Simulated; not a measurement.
## ZrZn: single-point calculation

ZrZn (Pm-3m, 2 atoms in the cell), computed with DFT PBEsol, scalar-relativistic, plane waves, PAW, no spin polarisation.

Figures and captions count atoms from 1; the log counts them from 0 in places.

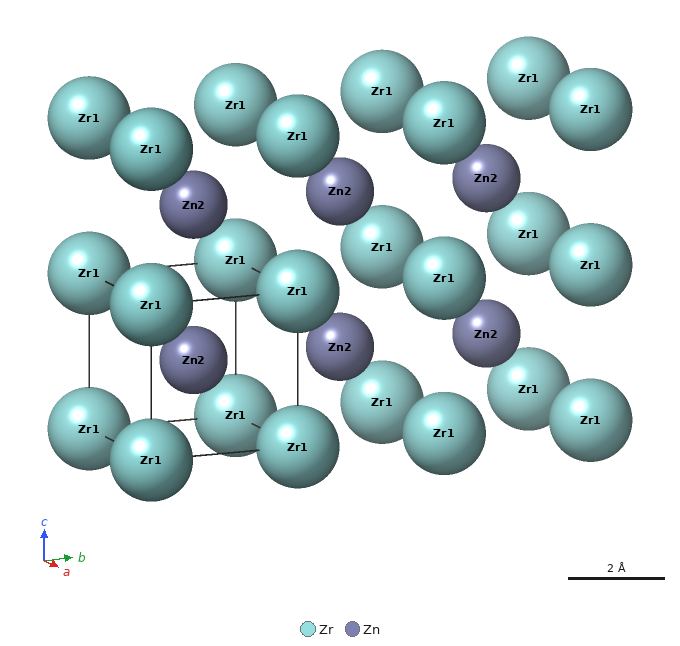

Fig. 1: The structure as given in the input (spheres-only view of the cell of the calculation, repeated 1 × 3 × 2, seen slightly off an axis; atoms are numbered from 1 in the order of the input). An atom can appear more than once, as a periodic image.

## The input
```yaml
crystal:
  lattice:
    - [3.3360000882, 0.0, 0.0]
    - [0.0, 3.3360000882, 0.0]
    - [0.0, 0.0, 3.3360000882]
  atoms:
    - { symbol: Zr, position: [0.0, 0.0, 0.0] }
    - { symbol: Zn, position: [0.5, 0.5, 0.5] }
basis:
  ecutwfc: 420
  ecutrho_ratio: 4
kpoints:
  mp_grid: { grid: [10, 10, 10] }
hamiltonian:
  xc: pbesol
scf:
  occupations: { method: gaussian, width: 0.05 }
output:
  forces: true
  stress: true
  eigenvalues: true
```

Hardware: 4 threads of Arm Neoverse V1, 112 GiB of memory available, shared host.

Command:
```bash
dft run input.yaml --threads 4 --pin off --max-ram 9216MiB --backend cpu --events-out ev --progress --plain --runs-dir out
```

## The program's output
```
Engine: dft, aarch64-unknown-linux-gnu
Pseudopotentials: kind: paw
Pseudopotential: Zr, paw, valence charge 12, recommended cutoff 420 eV (normal), Zr.paw
Pseudopotential: Zn, paw, valence charge 12, recommended cutoff 420 eV (normal), Zn.paw
Functional definition: PBEsol
  exchange = pbesol_x
  correlation = pbesol_c
Crystal: 2 atoms, lattice volume = 37.126 Å³
Basis set: ecut = 420 eV, 739 PW (Γ), exchange–correlation on 48×48×48 points (8 copies of the dense FFT grid, shifted against one another)
Bands: 16, of which v1, the nominal top of the filled ones, is band 12 counted from 1 (11 counted from 0)
Symmetry: 48 space group operations
Space group: Pm-3m (ITA 221), of the structure as read, at distance tolerance 3.3e-5 Å
k-points: 56 of 1000
Non-local potential: Zr, projectors of the file, l = 0: 3, l = 1: 2, l = 2: 2, l = 3: 2
Non-local potential: Zn, projectors of the file, l = 0: 2, l = 1: 2, l = 2: 3, l = 3: 1
PAW form: soft (Blöchl's): semilocal exchange-correlation on the pseudo side does not see the compensation charge
PAW frozen core: Zr, regenerated for the run's functional, and the local potential with it (the file was generated under x = pbe(κ = 0.804, μ = 0.2195149727645171), c = pbe(β = 0.06672455060314922))
PAW frozen core: Zn, regenerated for the run's functional, and the local potential with it (the file was generated under x = pbe(κ = 0.804, μ = 0.2195149727645171), c = pbe(β = 0.06672455060314922))
PAW one-centre angular grid: Zr, 590 points (default); XC on 64 Gauss nodes
PAW one-centre angular grid: Zn, 590 points (default); XC on 64 Gauss nodes
Initial density: superposition of atomic densities (neutral atoms: chi_scale 0, normalization atom), corrected by the library's trained network
Initial wavefunctions: pseudopotential atomic-orbital guess
Functional: x = pbesol(κ = 0.804, μ = 0.12345679012345678), c = pbesol(β = 0.046)
SCF iter   1: F=—  HF=-7410.125572 eV  |F-HF|=—  |Δ(HF+E_count)|=         —  Δρ=3.60e-3  dr2=3.95e-3  ethr=1.77e-3  ⟨swp⟩=5.3  Hψ=4220  notcnv=0
preconditioner: auto → none  [insulator: Δε(μ)=0.132 eV  Ē_g=13.737 eV  σ=0.050 eV  W_gap=0.84  n_scr=6 (ndim 8)  ℏωp=28.6 eV  f_vac=0.000  D(μ)=0.31/eV (n_scr^D=0)  ε∞_Penn≈5.3]
SCF iter   2: F=—  HF=-7410.123451 eV  |F-HF|=—  |Δ(HF+E_count)|=   2.12e-3  Δρ=1.51e-3  dr2=2.89e-4  ethr=1.65e-5  ⟨swp⟩=2.0  Hψ=2047  notcnv=0
SCF iter   3: F=—  HF=-7410.123346 eV  |F-HF|=—  |Δ(HF+E_count)|=   1.05e-4  Δρ=7.93e-4  dr2=1.30e-4  ethr=1.21e-6  ⟨swp⟩=2.0  Hψ=1296  notcnv=0
SCF iter   4: F=—  HF=-7410.123320 eV  |F-HF|=—  |Δ(HF+E_count)|=   2.57e-5  Δρ=3.26e-4  dr2=1.45e-5  ethr=5.40e-7  ⟨swp⟩=2.0  Hψ=1311  notcnv=0
SCF iter   5: F=—  HF=-7410.123300 eV  |F-HF|=—  |Δ(HF+E_count)|=   1.96e-5  Δρ=9.85e-5  dr2=1.27e-6  ethr=6.06e-8  ⟨swp⟩=1.7  Hψ=957  notcnv=0
SCF iter   6: F=-7410.123301 eV  HF=-7410.123301 eV  |F-HF|=5.69e-9  |Δ(HF+E_count)|=   1.73e-7  Δρ=1.54e-5  dr2=2.64e-8  ethr=4.17e-10  ⟨swp⟩=3.1  Hψ=3700  notcnv=0
SCF 1 converged in 6 iterations: F = -7410.123301 eV  dr2 = 2.64e-8
  greatest PAW one-centre occupation: 0.996 electrons in one spin orbital (limit 2), on the Zr atom at site 0 (counted from 0), in its partial waves of l = 0
SCF converged after 6 iterations
Free energy (F): -7410.123301 eV
Harris-Foulkes:  -7410.123301 eV  (|F-HF|=5.69e-9)
Internal energy: -7410.122895 eV  (E = F + TS)
E sigma→0 (E₀):  -7410.123098 eV
Entropy (-TS):   -0.000405 eV (-0.203 meV/atom)
Fermi energy:    13.025487 eV
--- Per-component energies (eV) ---
  E_band       = -31.073030
  E_kinetic    = 463.963707
  E_local      = -2168.867199  (includes V_loc(G=0)·N_el)
  E_nonlocal   = 690.725098
  E_hartree    = 847.750006
  E_xc         = -297.393763
  E_vxc        = -244.386069  (∫ρ·V_xc dr)
  E_paw        = -4685.234579  (= ΣΔE_a)
  E_vpaw       = -468.008689  (= ΣTr[D̂ρ^β])
  E_aug_tail   = -0.000316  (compensation charges beyond the density's cutoff)
  E_ewald      = -2262.028925
  E_core_change = 0.963075  (= ΣΔE_core)
  E_smearing   = -0.000405  (= −TS)
  E_closure    = 0.000000  (closes the sum)
  Σ components = -7410.123301   (vs F -7410.123301, Δ=0.00e0)
--- Forces (eV/Å), atoms counted from 1 ---
  atom   1  Zr    -0.00000000    -0.00000000    -0.00000000
  atom   2  Zn     0.00000000    -0.00000000     0.00000000
  max |Σ_I F_I| component: 1.85e-29 eV/Å
--- Stress (GPa, compression-positive) ---
       -4.297908      -0.000000       0.000000
       -0.000000      -4.297908       0.000000
        0.000000       0.000000      -4.297908
  P = ⅓ Tr σ = -4.2979 GPa (-42.979 kbar)
--- Band table (eV; the first three rows and the last of 56) ---
  k-point 0: bands = ["-35.7832", "-13.6689", "-13.6689", "-13.6689", "5.1498", "5.7878", "5.7878", "6.1213", "6.1213", "6.1213", "12.1487", "12.1487", "16.4690", "16.4690", "16.4690", "18.4764"]
  k-point 1: bands = ["-35.7803", "-13.7071", "-13.6658", "-13.6658", "5.3190", "5.8009", "5.8195", "6.1170", "6.1170", "6.1252", "12.1671", "12.1719", "15.9163", "15.9163", "16.4739", "17.9019"]
  k-point 2: bands = ["-35.7727", "-13.8057", "-13.6575", "-13.6575", "5.7710", "5.8353", "5.9417", "6.1060", "6.1060", "6.1353", "12.0303", "12.2355", "15.0507", "15.0507", "16.4869", "17.0684"]
  k-point 55: bands = ["-35.6950", "-13.9504", "-13.9504", "-13.9504", "5.9705", "5.9705", "5.9705", "6.3442", "6.3442", "10.3264", "10.3264", "10.3264", "13.3850", "17.9412", "17.9412", "18.7991"]
```

## Results in brief

```tsv
quantity	value
outcome	converged
space group (tolerance 0.01 Å)	Pm-3m (221)
electrons treated	24
free energy	−7410.1233 eV
Fermi energy	13.025 eV
gap on the k-point mesh	none (metallic)
pressure	−4.30 GPa
largest force (length of the vector)	under 0.001 eV/Å
wall time	0.77 s (CPU time 2.4 s)
peak memory	0.33 GiB
```
